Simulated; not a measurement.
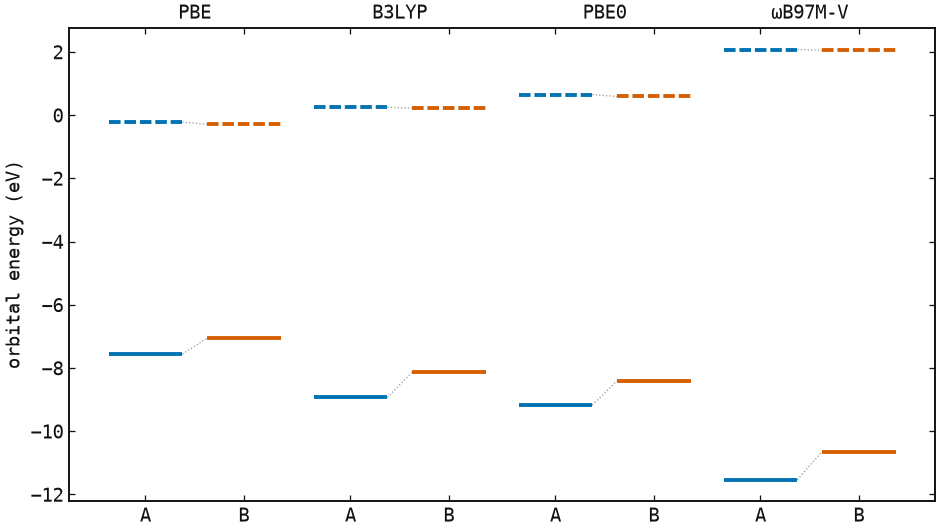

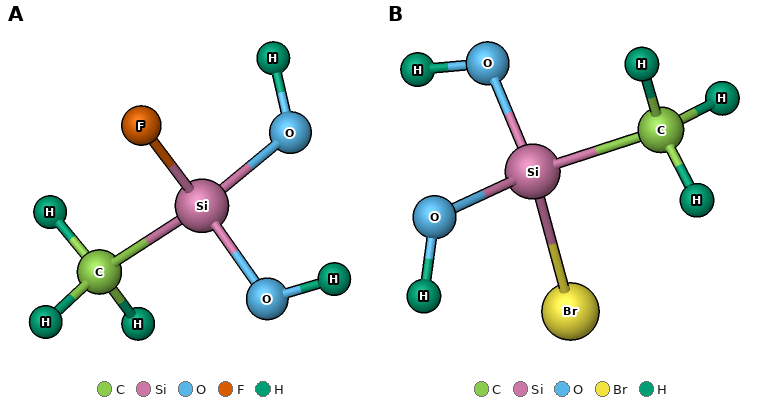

One change: A, CH₅FO₂Si (SMILES C[Si](O)(O)F), becomes B, CH₅BrO₂Si (SMILES C[Si](O)(O)Br). F on Si is replaced by Br. HOMO (solid) and LUMO (dashed) computed in def2-TZVPP at PBE0-D4/def2-TZVP geometries, both minima by their frequencies, gas phase. Empty levels above zero depend strongly on the basis.

**What does the change do to HOMO and LUMO?**

PBE: the HOMO rises by 0.51 eV, the LUMO falls by 0.07 eV, and the separation goes from 7.34 to 6.77 eV. B3LYP: the HOMO rises by 0.80 eV, the LUMO falls by 0.03 eV, and the separation goes from 9.18 to 8.36 eV. PBE0: the HOMO rises by 0.77 eV, the LUMO falls by 0.06 eV, and the separation goes from 9.82 to 9.00 eV. ωB97M-V: the HOMO rises by 0.89 eV, the LUMO falls by 0.02 eV, and the separation goes from 13.61 to 12.70 eV.

**Do the functionals agree on the effect?**

They agree on the direction for both levels; the HOMO shift lies between 0.51 and 0.89 eV and the LUMO shift between −0.07 and −0.02 eV, while the separations themselves differ by up to 6.3 eV between functionals.
